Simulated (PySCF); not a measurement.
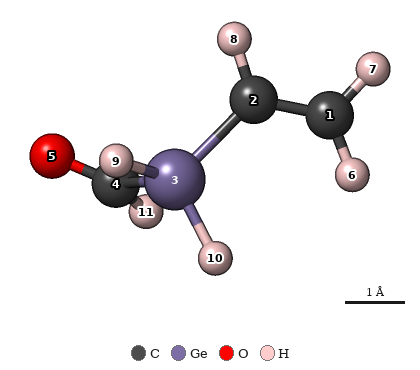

Figure 1. The structure (ball-and-stick view, seen at a tilt; atoms are numbered from 1 in the order of the input). Sticks mark near contacts. Bond lengths as drawn: C–C 1.34 Å, C–Ge 1.94 to 2.01 Å, C–H 1.10 to 1.13 Å, C–O 1.20 Å and Ge–H 1.54 Å.

Core-level calculation, with input and output: C$_{3}$H$_{6}$GeO

The run: core-level calculation of C$_{3}$H$_{6}$GeO, SMILES C=[CH][GeH2][CH]=O. Method and program: delta-SCF UKS SCAN, pcX-1 on the ionised atom, pcseg-1 elsewhere, spin-free X2C (PySCF 2.14.0).

Figures and captions count atoms from 1; the log counts them from 0 in places.

## Input
```
{"job": {"kind": "xps", "basis": "pcX-1"}, "charge": 0, "multiplicity": 1}
C     -1.894571    -0.263867     0.907597
C     -1.172596    -0.054640    -0.197280
Ge     0.643972    -0.693517    -0.421796
C      1.863725     0.897591    -0.372176
O      2.358482     1.366241    -1.361309
H     -1.507023    -0.841533     1.754169
H     -2.912091     0.128638     1.016995
H     -1.610911     0.529992    -1.015683
H      0.839807    -1.391929    -1.776080
H      0.981401    -1.626535     0.758932
H      2.050445     1.367918     0.635151
```

The first line tells a small driver script what to run in PySCF; the rest is the geometry in Å.

Hardware: 1 CPU thread, shared host.

Launched with:
```bash
OMP_NUM_THREADS=1 python <driver script> task.json out
```

## Log
```
ground state, core basis on atom 0 (C), 123 functions
  cycle   1  E = -2286.90151719  |g| = 7.13e-01
  cycle   2  E = -2286.27683908  |g| = 1.82e+00
  cycle   3  E = -2286.99954191  |g| = 2.25e-01
  cycle   4  E = -2287.01069096  |g| = 8.32e-02
  cycle   5  E = -2287.01243953  |g| = 2.67e-02
  cycle   6  E = -2287.01260280  |g| = 1.29e-02
  cycle   7  E = -2287.01264224  |g| = 3.40e-03
  cycle   8  E = -2287.01264589  |g| = 9.53e-04
  cycle   9  E = -2287.01264613  |g| = 2.38e-04
  E(ground) = -2287.15354931 Eh
hole in C 1s of atom 0
  cycle   1  E = -2275.75131387  |g| = 1.50e+00
[... 11 cycles left out ...]
  E(ion) = -2276.47633022 Eh   <S^2> = 0.7963   hole on atom = 1.000   binding energy = 290.542 eV
ground state, core basis on atom 1 (C), 123 functions
[... 7 cycles left out ...]
  E(ground) = -2287.15366448 Eh
hole in C 1s of atom 1
[... 14 cycles left out ...]
  E(ion) = -2276.47918283 Eh   <S^2> = 0.8257   hole on atom = 1.000   binding energy = 290.467 eV
ground state, core basis on atom 3 (C), 123 functions
[... 6 cycles left out ...]
  E(ground) = -2287.15232629 Eh
hole in C 1s of atom 3
[... 16 cycles left out ...]
  E(ion) = -2276.38080245 Eh   <S^2> = 0.8571   hole on atom = 1.000   binding energy = 293.108 eV
ground state, core basis on atom 4 (O), 123 functions
[... 6 cycles left out ...]
  E(ground) = -2287.15190090 Eh
hole in O 1s of atom 4
[... 2 cycles left out ...]
  cycle   3  E = -2264.82106886  |g| = 1.66e+00
  cycle   4  E = -2267.09073855  |g| = 4.32e-01
  cycle   5  E = -2267.18239505  |g| = 2.58e-01
  cycle   6  E = -2267.22112624  |g| = 1.19e-01
  cycle   7  E = -2267.22847516  |g| = 6.05e-02
  cycle   8  E = -2267.23086460  |g| = 1.82e-02
  cycle   9  E = -2267.23104724  |g| = 7.33e-03
  cycle  10  E = -2267.23107587  |g| = 2.05e-03
  cycle  11  E = -2267.23107671  |g| = 5.59e-04
  cycle  12  E = -2267.23107794  |g| = 2.02e-04
  E(ion) = -2267.37147469 Eh   <S^2> = 0.7684   hole on atom = 1.000   binding energy = 538.253 eV
```

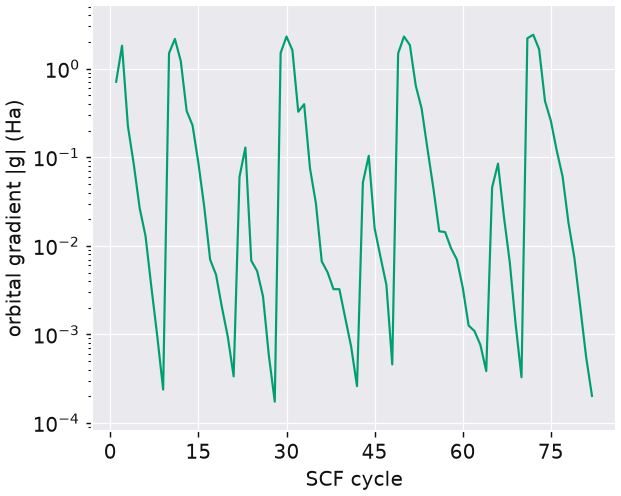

Figure 2. Convergence of the self-consistent field: orbital gradient |g| against the SCF cycle. All cycles printed in the log are drawn one after another.

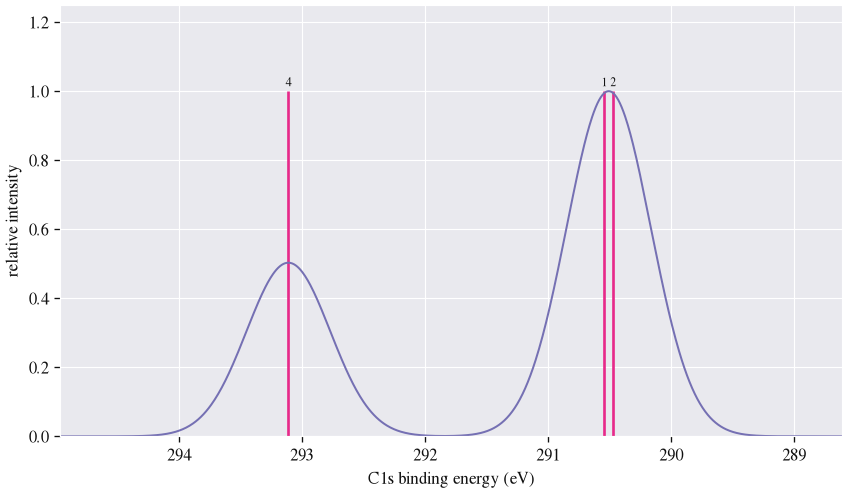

Figure 3. C1s binding energies by ΔSCF of the atoms computed, labelled by atom number, with a Gaussian envelope of 0.8 eV full width. They run from 290.47 eV (atom 2) to 293.11 eV (atom 4).

## Summary

- outcome: converged
- wall time: 23 s
- peak memory: 0.38 GiB

## Notes

The core-hole state is spin-contaminated.

Hardware: one thread of Arm Neoverse V1. The machine was shared with other jobs.
